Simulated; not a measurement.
# Molecular dynamics, with input and output: B16HN16O2 (part 1 of 2)

The run: molecular dynamics of B16HN16O2 (slab, 35 atoms in the cell). Method and program: DFT LDA, scalar-relativistic, plane waves, PAW, spin-polarised.

It belongs to a series of runs on one base structure; here: dynamics from the last frame of the run before.

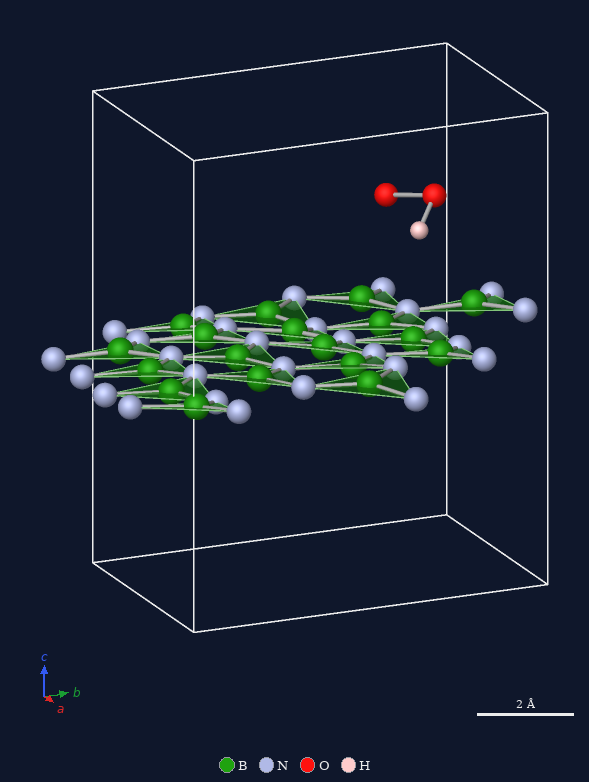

Figure 1. The input geometry (polyhedral view of the cell of the calculation, with the vacuum cut short, seen slightly off an axis; polyhedra are completed across the faces of the cell). An atom can appear more than once, as a periodic image.

Input file:
```yaml
accuracy: low
crystal:
  lattice:
    - [10.04, 0.0, 0.0]
    - [-5.02, 8.694895, 0.0]
    - [0.0, 0.0, 12.0]
  atoms:
    - { symbol: B, position: [-0.00708251, 0.00930818, 0.07700271] }
    - { symbol: "N", position: [0.16374832, 0.0805914, 0.08332235] }
    - { symbol: B, position: [0.00664979, 0.25430787, 0.07576865] }
    - { symbol: "N", position: [0.16535985, 0.32641117, 0.0850392] }
    - { symbol: B, position: [-0.00378724, 0.49767257, 0.07670583] }
    - { symbol: "N", position: [0.16828621, 0.57996628, 0.06357387] }
    - { symbol: B, position: [0.01093652, 0.757035, 0.08365726] }
    - { symbol: "N", position: [0.17751511, 0.83891495, 0.07478638] }
    - { symbol: B, position: [0.25666064, 0.00432873, 0.08533946] }
    - { symbol: "N", position: [0.42611803, 0.10030094, 0.08559382] }
    - { symbol: B, position: [0.25148734, 0.245171, 0.09008985] }
    - { symbol: "N", position: [0.41978101, 0.34389745, 0.09090665] }
    - { symbol: B, position: [0.25181334, 0.49785521, 0.07774526] }
    - { symbol: "N", position: [0.41857349, 0.58980397, 0.07211831] }
    - { symbol: B, position: [0.24935192, 0.74492387, 0.06975866] }
    - { symbol: "N", position: [0.41931099, 0.85046265, 0.07238493] }
    - { symbol: B, position: [0.50300384, 0.01861963, 0.07855352] }
    - { symbol: "N", position: [0.66850718, 0.09881282, 0.08391617] }
    - { symbol: B, position: [0.50804956, 0.26504199, 0.0823923] }
    - { symbol: "N", position: [0.66704847, 0.34863595, 0.07546349] }
    - { symbol: B, position: [0.5021497, 0.51023012, 0.07925095] }
    - { symbol: "N", position: [0.6765257, 0.60159445, 0.07884151] }
    - { symbol: B, position: [0.49988728, 0.7631775, 0.07099366] }
    - { symbol: "N", position: [0.66170328, 0.84575798, 0.07055973] }
    - { symbol: B, position: [0.73908777, 0.01109416, 0.07217197] }
    - { symbol: "N", position: [0.90701006, 0.0892693, 0.06784372] }
    - { symbol: B, position: [0.74464955, 0.25838409, 0.07532841] }
    - { symbol: "N", position: [0.91417118, 0.33463787, 0.07385699] }
    - { symbol: B, position: [0.75648357, 0.52044725, 0.0775474] }
    - { symbol: "N", position: [0.92512156, 0.59135644, 0.08836843] }
    - { symbol: B, position: [0.75303719, 0.76709662, 0.07786188] }
    - { symbol: "N", position: [0.91558733, 0.84430261, 0.0806088] }
    - { symbol: O, position: [0.30247373, 0.74294261, 0.3047511], spin: 1.0 }
    - { symbol: O, position: [0.46111353, 0.83377701, 0.31547179] }
    - { symbol: H, position: [0.50207645, 0.77931235, 0.26327769] }
magnetization:
  spin_polarized: true
basis:
  ecutwfc: 420.0
kpoints:
  mp_grid: { grid: [1, 1, 1] }
hamiltonian:
  xc: lda
scf:
  occupations: { method: fermi_dirac, width: 0.02 }
  lower_state_search: "off"
md:
  timestep: 0.5
  n_steps: 230
  ensemble: nve
  temperature: 1400.0
  initial_velocities: maxwell_boltzmann
  seed: 186037
```

Machine: 2 threads of Intel Xeon (Sapphire Rapids), 16 GiB of memory available, shared host.

Command:
```bash
dft run input.yaml --threads 2 --pin off --max-ram 5120MiB --backend cpu --events-out ev --progress --plain --runs-dir out
```

The program's output:
```
Warning: md: disabling space-group detection — thermal motion breaks the input geometry's symmetry, so no spatial operation reduces the k-mesh or symmetrises the density; time reversal is kept, so that k and −k are solved as one point where they differ and the mesh holds both, and exact exchange and, on two spinor components, a DFT+U term hold to it where the run has them: on two components no moment then forms, and a state that bears one, which a typed moment (crystal.atoms[].spin; refused beside efield: under a hybrid functional) reaches, can lie lower, under hf by electronvolts; crystal.symmetry.detect: false (a key that needs symmetry detection or time reversal refuses this as the deck is read) with time_reversal: false beside it drops time reversal too
Engine: dft, x86_64-unknown-linux-gnu
Pseudopotentials: kind: paw
Pseudopotential: B, paw, valence charge 3, recommended cutoff 420 eV (normal), B.paw
Pseudopotential: N, paw, valence charge 5, recommended cutoff 420 eV (normal), N.paw
Pseudopotential: O, paw, valence charge 6, recommended cutoff 420 eV (normal), O.paw
Pseudopotential: H, paw, valence charge 1, recommended cutoff 420 eV (normal), H.paw
Functional definition: SPW92
  exchange = slater_x
  correlation = pw_c
Crystal: 35 atoms, lattice volume = 1047.561 Å³
Basis set: ecut = 420 eV, 20465 PW (Γ)
Bands: 106, of which v1, the nominal top of the filled ones, is band 71 counted from 1 (70 counted from 0)
Symmetry: 1 space group operations
k-points: 1
Non-local potential: B, projectors of the file, l = 0: 2, l = 1: 2, l = 2: 1
Non-local potential: N, projectors of the file, l = 0: 2, l = 1: 2, l = 2: 1
Non-local potential: O, projectors of the file, l = 0: 2, l = 1: 2, l = 2: 1
Non-local potential: H, projectors of the file, l = 0: 2, l = 1: 1
PAW form: soft (Blöchl's): semilocal exchange-correlation on the pseudo side does not see the compensation charge
PAW frozen core: B, regenerated for the run's functional, and the local potential with it (the file was generated under x = pbe(κ = 0.804, μ = 0.2195149727645171), c = pbe(β = 0.06672455060314922))
PAW frozen core: N, regenerated for the run's functional, and the local potential with it (the file was generated under x = pbe(κ = 0.804, μ = 0.2195149727645171), c = pbe(β = 0.06672455060314922))
PAW frozen core: O, regenerated for the run's functional, and the local potential with it (the file was generated under x = pbe(κ = 0.804, μ = 0.2195149727645171), c = pbe(β = 0.06672455060314922))
PAW one-centre angular grid: B, 110 points (default); XC on 64 Gauss nodes
PAW one-centre angular grid: N, 110 points (default); XC on 64 Gauss nodes
PAW one-centre angular grid: O, 110 points (default); XC on 64 Gauss nodes
PAW one-centre angular grid: H, 110 points (default); XC on 64 Gauss nodes
Starting moments: Σ|m| = 1 μB on 1 of 35 sites
Initial wavefunctions: pseudopotential atomic-orbital guess
Functional: x = slater, c = lda
SCF iter   1: F=—  HF=-9569.733656 eV  |F-HF|=—  |Δ(HF+E_count)|=         —  Δρ=4.54e-2 (↑4.54e-2 ↓4.54e-2)  dr2=8.43e1  dr2_m=4.70e-1  M=1.000 μB ∫|m|=1.051 μB  β_m=0.30  ethr=3.10e-3  ⟨swp⟩=8.0  Hψ=1112  notcnv=0  defer=34
preconditioner: auto → Resta (q_TF=auto, 1.953 Å⁻¹)  ε∞=1.7  [insulator: Δε(μ)=0.726 eV  Ē_g=16.310 eV  σ=0.020 eV  W_gap=1.00  n_scr=120 (ndim 8)  ℏωp=13.6 eV  f_vac=0.609  D(μ)=0.00/eV (n_scr^D=0)  ε∞_Penn≈1.7  vacuum switching on, ρ_ref=1.9e-2 e/Å³]
spin=Collinear: Resta preconditioning applied to the charge; magnetization (m = ρ↑ − ρ↓) channel mixes plain (no charge-response kernel on spin).
SCF iter   2: F=—  HF=-9545.829684 eV  |F-HF|=—  |Δ(HF+E_count)|=    2.39e1  Δρ=2.19e-2 (↑2.18e-2 ↓2.19e-2)  dr2=1.75e1  dr2_m=2.50e-1  M=1.000 μB ∫|m|=1.051 μB  β_m=0.30  ethr=3.10e-3  ⟨swp⟩=4.0  Hψ=558  notcnv=0  defer=52
SCF iter   3: F=—  HF=-9539.591058 eV  |F-HF|=—  |Δ(HF+E_count)|=    6.24e0  Δρ=1.15e-2 (↑1.15e-2 ↓1.15e-2)  dr2=2.95e0  dr2_m=1.30e-1  M=1.000 μB ∫|m|=1.052 μB  β_m=0.30  ethr=3.10e-3  ⟨swp⟩=3.0  Hψ=398  notcnv=0  defer=62
SCF iter   4: F=—  HF=-9538.361284 eV  |F-HF|=—  |Δ(HF+E_count)|=    1.23e0  Δρ=3.33e-3 (↑3.07e-3 ↓3.33e-3)  dr2=6.42e-2  dr2_m=7.20e-2  M=1.000 μB ∫|m|=1.054 μB  β_m=0.30  ethr=2.10e-3  ⟨swp⟩=2.0  Hψ=377  notcnv=0  defer=62
SCF iter   5: F=—  HF=-9538.374547 eV  |F-HF|=—  |Δ(HF+E_count)|=   1.33e-2  Δρ=2.33e-3 (↑2.33e-3 ↓2.20e-3)  dr2=2.36e-2  dr2_m=3.80e-2  M=1.000 μB ∫|m|=1.054 μB  β_m=0.30  ethr=4.55e-5  ⟨swp⟩=2.5  Hψ=394  notcnv=0  defer=62
SCF iter   6: F=—  HF=-9538.380705 eV  |F-HF|=—  |Δ(HF+E_count)|=   6.16e-3  Δρ=1.59e-3 (↑1.48e-3 ↓1.59e-3)  dr2=2.94e-3  dr2_m=2.15e-2  M=1.000 μB ∫|m|=1.055 μB  β_m=0.30  ethr=1.67e-5  ⟨swp⟩=2.0  Hψ=292  notcnv=0  defer=62
SCF iter   7: F=—  HF=-9538.385373 eV  |F-HF|=—  |Δ(HF+E_count)|=   4.67e-3  Δρ=1.11e-3 (↑1.11e-3 ↓1.09e-3)  dr2=2.54e-4  dr2_m=1.16e-2  M=1.000 μB ∫|m|=1.056 μB  β_m=0.30  ethr=2.08e-6  ⟨swp⟩=2.0  Hψ=292  notcnv=0  defer=62
Mixer restart at iter 7: flushing history
spin-set hold released at iteration 7 (site moments contracting): the magnetisation degrees of freedom join the quasi-Newton model from the next iteration; the mixer history was flushed
SCF iter   8: F=—  HF=-9538.387864 eV  |F-HF|=—  |Δ(HF+E_count)|=   2.49e-3  Δρ=8.25e-4 (↑8.24e-4 ↓8.25e-4)  dr2=1.15e-4  dr2_m=6.49e-3  M=1.000 μB ∫|m|=1.057 μB  β_m=0.65  ethr=1.80e-7  ⟨swp⟩=2.5  Hψ=293  notcnv=0  defer=62
SCF iter   9: F=—  HF=-9538.391087 eV  |F-HF|=—  |Δ(HF+E_count)|=   3.22e-3  Δρ=1.58e-4 (↑1.58e-4 ↓9.16e-5)  dr2=4.88e-4  dr2_m=3.56e-5  M=1.000 μB ∫|m|=1.060 μB  β_m=0.57  ethr=8.13e-8  ⟨swp⟩=3.5  Hψ=435  notcnv=0  defer=62
SCF iter  10: F=—  HF=-9538.391036 eV  |F-HF|=—  |Δ(HF+E_count)|=   5.12e-5  Δρ=1.29e-4 (↑2.84e-5 ↓1.29e-4)  dr2=1.50e-4  dr2_m=4.97e-5  M=1.000 μB ∫|m|=1.060 μB  β_m=0.57  ethr=8.13e-8  ⟨swp⟩=3.0  Hψ=372  notcnv=0  defer=62
SCF iter  11: F=—  HF=-9538.391028 eV  |F-HF|=—  |Δ(HF+E_count)|=   7.94e-6  Δρ=5.30e-5 (↑2.57e-5 ↓5.30e-5)  dr2=2.40e-5  dr2_m=1.07e-5  M=1.000 μB ∫|m|=1.060 μB  β_m=0.60  ethr=8.13e-8  ⟨swp⟩=2.0  Hψ=279  notcnv=0  defer=62
SCF iter  12: F=—  HF=-9538.391199 eV  |F-HF|=—  |Δ(HF+E_count)|=   1.70e-4  Δρ=1.72e-5 (↑6.33e-6 ↓1.72e-5)  dr2=1.98e-6  dr2_m=1.14e-6  M=1.000 μB ∫|m|=1.060 μB  β_m=0.60  ethr=1.70e-8  ⟨swp⟩=2.0  Hψ=322  notcnv=0  defer=62
SCF iter  13: F=—  HF=-9538.391199 eV  |F-HF|=—  |Δ(HF+E_count)|=   7.52e-8  Δρ=2.77e-6 (↑1.87e-6 ↓2.77e-6)  dr2=1.19e-7  dr2_m=2.67e-8  M=1.000 μB ∫|m|=1.060 μB  β_m=0.53  ethr=1.40e-9  ⟨swp⟩=2.5  Hψ=292  notcnv=0  defer=62
iter 14 did not close the SCF: its close was put off for the exchange–correlation potential of the local minority spin (scf_convergence_deferred on its scf_iter line)
SCF iter  14: F=-9538.391199 eV  HF=-9538.391199 eV  |F-HF|=7.75e-10  |Δ(HF+E_count)|=   2.05e-8  Δρ=6.86e-7 (↑5.61e-7 ↓6.86e-7)  dr2=2.01e-9  dr2_m=3.22e-9  M=1.000 μB ∫|m|=1.060 μB  β_m=0.66  ethr=7.09e-11  ⟨swp⟩=4.0  Hψ=568  notcnv=0
SCF iter  15: F=-9538.391199 eV  HF=-9538.391199 eV  |F-HF|=7.09e-10  |Δ(HF+E_count)|=   7.94e-8  Δρ=2.48e-7 (↑2.12e-7 ↓2.48e-7)  dr2=1.06e-9  dr2_m=3.13e-10  M=1.000 μB ∫|m|=1.060 μB  ethr=1.43e-12  ⟨swp⟩=1.0  Hψ=547  notcnv=0
SCF 1 converged in 15 iterations: F = -9538.391199 eV  dr2 = 1.06e-9
  greatest PAW one-centre occupation: 0.878 electrons in one spin orbital (limit 2), on the O atom at site 32 (counted from 0), in its partial waves of l = 0
md step     0: t =     0.00 fs  T =  1400.0 K  F+E_penalty+E_count = -9538.39119858 eV  E_kin = 6.152776 eV  conserved = -9532.23842263 eV  (15 SCF iters)
Initial density: handed on by an earlier stage of this run
Starting moments: Σ|m| = 1 μB on 1 of 35 sites; this step starts from the density that it was given
Initial wavefunctions: those handed on with the density
iter 1 solved again at ethr=2.39e-5 eV; its pass at ethr=3.10e-3 eV (dr2=3.37e-2 eV) is discarded
SCF iter   1: F=—  HF=-9538.328739 eV  |F-HF|=—  |Δ(HF+E_count)|=         —  Δρ=9.59e-4 (↑9.21e-4 ↓9.59e-4)  dr2=3.43e-2  dr2_m=1.97e-4  M=1.000 μB ∫|m|=1.061 μB  β_m=0.30  ethr=2.39e-5  ⟨swp⟩=6.0  Hψ=1016  notcnv=0
preconditioner: auto → Resta (q_TF=auto, 1.953 Å⁻¹)  ε∞=1.9  [insulator: Δε(μ)=0.883 eV  Ē_g=14.130 eV  σ=0.020 eV  W_gap=1.00  n_scr=120 (ndim 8)  ℏωp=13.6 eV  f_vac=0.652  D(μ)=0.00/eV (n_scr^D=0)  ε∞_Penn≈1.9  vacuum switching on, ρ_ref=1.4e-2 e/Å³]
[...]
spin=Collinear: Resta preconditioning applied to the charge; magnetization (m = ρ↑ − ρ↓) channel mixes plain (no charge-response kernel on spin).
md step     1: t =     0.50 fs  T =  1383.1 K  F+E_penalty+E_count = -9538.31602405 eV  E_kin = 6.078360 eV  conserved = -9532.23766391 eV  (9 SCF iters)
[... from here on the SCF iterations and repeated set-up lines of each step are left out, up to the last step ...]
md step     2: t =     1.00 fs  T =  1346.5 K  F+E_penalty+E_count = -9538.15420357 eV  E_kin = 5.917471 eV  conserved = -9532.23673266 eV  (9 SCF iters)
md step     3: t =     1.50 fs  T =  1293.5 K  F+E_penalty+E_count = -9537.92056741 eV  E_kin = 5.684885 eV  conserved = -9532.23568291 eV  (9 SCF iters)
md step     4: t =     2.00 fs  T =  1228.1 K  F+E_penalty+E_count = -9537.63197226 eV  E_kin = 5.397409 eV  conserved = -9532.23456281 eV  (9 SCF iters)
md step     5: t =     2.50 fs  T =  1154.3 K  F+E_penalty+E_count = -9537.30645088 eV  E_kin = 5.073024 eV  conserved = -9532.23342732 eV  (9 SCF iters)
md step     6: t =     3.00 fs  T =  1076.3 K  F+E_penalty+E_count = -9536.96231531 eV  E_kin = 4.729984 eV  conserved = -9532.23233133 eV  (9 SCF iters)
md step     7: t =     3.50 fs  T =   998.0 K  F+E_penalty+E_count = -9536.61733337 eV  E_kin = 4.386030 eV  conserved = -9532.23130334 eV  (9 SCF iters)
md step     8: t =     4.00 fs  T =   923.4 K  F+E_penalty+E_count = -9536.28836535 eV  E_kin = 4.058054 eV  conserved = -9532.23031119 eV  (9 SCF iters)
md step     9: t =     4.50 fs  T =   856.2 K  F+E_penalty+E_count = -9535.99190351 eV  E_kin = 3.762645 eV  conserved = -9532.22925815 eV  (9 SCF iters)
md step    10: t =     5.00 fs  T =   800.3 K  F+E_penalty+E_count = -9535.74545478 eV  E_kin = 3.517391 eV  conserved = -9532.22806392 eV  (9 SCF iters)
md step    11: t =     5.50 fs  T =   760.3 K  F+E_penalty+E_count = -9535.56845413 eV  E_kin = 3.341614 eV  conserved = -9532.22683974 eV  (9 SCF iters)
md step    12: t =     6.00 fs  T =   740.5 K  F+E_penalty+E_count = -9535.48018270 eV  E_kin = 3.254174 eV  conserved = -9532.22600834 eV  (8 SCF iters)
md step    13: t =     6.50 fs  T =   743.4 K  F+E_penalty+E_count = -9535.49324912 eV  E_kin = 3.267136 eV  conserved = -9532.22611288 eV  (8 SCF iters)
md step    14: t =     7.00 fs  T =   768.7 K  F+E_penalty+E_count = -9535.60567616 eV  E_kin = 3.378339 eV  conserved = -9532.22733758 eV  (8 SCF iters)
md step    15: t =     7.50 fs  T =   812.1 K  F+E_penalty+E_count = -9535.79831346 eV  E_kin = 3.569041 eV  conserved = -9532.22927288 eV  (8 SCF iters)
md step    16: t =     8.00 fs  T =   866.8 K  F+E_penalty+E_count = -9536.04082608 eV  E_kin = 3.809589 eV  conserved = -9532.23123717 eV  (8 SCF iters)
md step    17: t =     8.50 fs  T =   925.9 K  F+E_penalty+E_count = -9536.30179838 eV  E_kin = 4.069042 eV  conserved = -9532.23275676 eV  (8 SCF iters)
md step    18: t =     9.00 fs  T =   983.5 K  F+E_penalty+E_count = -9536.55610138 eV  E_kin = 4.322380 eV  conserved = -9532.23372175 eV  (9 SCF iters)
md step    19: t =     9.50 fs  T =  1035.9 K  F+E_penalty+E_count = -9536.78701413 eV  E_kin = 4.552775 eV  conserved = -9532.23423906 eV  (9 SCF iters)
md step    20: t =    10.00 fs  T =  1080.9 K  F+E_penalty+E_count = -9536.98492806 eV  E_kin = 4.750473 eV  conserved = -9532.23445526 eV  (9 SCF iters)
md step    21: t =    10.50 fs  T =  1117.4 K  F+E_penalty+E_count = -9537.14521744 eV  E_kin = 4.910742 eV  conserved = -9532.23447576 eV  (9 SCF iters)
md step    22: t =    11.00 fs  T =  1145.0 K  F+E_penalty+E_count = -9537.26658864 eV  E_kin = 5.032225 eV  conserved = -9532.23436328 eV  (8 SCF iters)
md step    23: t =    11.50 fs  T =  1164.1 K  F+E_penalty+E_count = -9537.35004837 eV  E_kin = 5.115888 eV  conserved = -9532.23415993 eV  (8 SCF iters)
md step    24: t =    12.00 fs  T =  1175.1 K  F+E_penalty+E_count = -9537.39819272 eV  E_kin = 5.164286 eV  conserved = -9532.23390632 eV  (8 SCF iters)
md step    25: t =    12.50 fs  T =  1178.9 K  F+E_penalty+E_count = -9537.41454966 eV  E_kin = 5.180903 eV  conserved = -9532.23364645 eV  (9 SCF iters)
md step    26: t =    13.00 fs  T =  1176.3 K  F+E_penalty+E_count = -9537.40289110 eV  E_kin = 5.169467 eV  conserved = -9532.23342407 eV  (9 SCF iters)
md step    27: t =    13.50 fs  T =  1168.0 K  F+E_penalty+E_count = -9537.36658080 eV  E_kin = 5.133311 eV  conserved = -9532.23327011 eV  (9 SCF iters)
md step    28: t =    14.00 fs  T =  1154.8 K  F+E_penalty+E_count = -9537.30814756 eV  E_kin = 5.074964 eV  conserved = -9532.23318382 eV  (9 SCF iters)
md step    29: t =    14.50 fs  T =  1136.8 K  F+E_penalty+E_count = -9537.22934499 eV  E_kin = 4.996229 eV  conserved = -9532.23311578 eV  (9 SCF iters)
md step    30: t =    15.00 fs  T =  1114.7 K  F+E_penalty+E_count = -9537.13193210 eV  E_kin = 4.898966 eV  conserved = -9532.23296629 eV  (8 SCF iters)
md step    31: t =    15.50 fs  T =  1089.1 K  F+E_penalty+E_count = -9537.01916584 eV  E_kin = 4.786546 eV  conserved = -9532.23261947 eV  (8 SCF iters)
md step    32: t =    16.00 fs  T =  1061.6 K  F+E_penalty+E_count = -9536.89742021 eV  E_kin = 4.665391 eV  conserved = -9532.23202951 eV  (8 SCF iters)
md step    33: t =    16.50 fs  T =  1034.2 K  F+E_penalty+E_count = -9536.77666118 eV  E_kin = 4.545347 eV  conserved = -9532.23131387 eV  (8 SCF iters)
md step    34: t =    17.00 fs  T =  1009.8 K  F+E_penalty+E_count = -9536.66853670 eV  E_kin = 4.437797 eV  conserved = -9532.23073984 eV  (8 SCF iters)
md step    35: t =    17.50 fs  T =   990.2 K  F+E_penalty+E_count = -9536.58240419 eV  E_kin = 4.351860 eV  conserved = -9532.23054449 eV  (8 SCF iters)
md step    36: t =    18.00 fs  T =   976.4 K  F+E_penalty+E_count = -9536.52191470 eV  E_kin = 4.291190 eV  conserved = -9532.23072474 eV  (8 SCF iters)
md step    37: t =    18.50 fs  T =   968.0 K  F+E_penalty+E_count = -9536.48504864 eV  E_kin = 4.254011 eV  conserved = -9532.23103725 eV  (8 SCF iters)
md step    38: t =    19.00 fs  T =   963.9 K  F+E_penalty+E_count = -9536.46759269 eV  E_kin = 4.236382 eV  conserved = -9532.23121086 eV  (9 SCF iters)
md step    39: t =    19.50 fs  T =   963.8 K  F+E_penalty+E_count = -9536.46710286 eV  E_kin = 4.235962 eV  conserved = -9532.23114081 eV  (9 SCF iters)
md step    40: t =    20.00 fs  T =   967.9 K  F+E_penalty+E_count = -9536.48457342 eV  E_kin = 4.253666 eV  conserved = -9532.23090730 eV  (9 SCF iters)
```

Cost: the LDA dynamics run behind this (35 atoms in its input) took 22 min on 2 threads of Intel Xeon Platinum 8488C (Sapphire Rapids). The machine was shared with other jobs. The program was a development build.
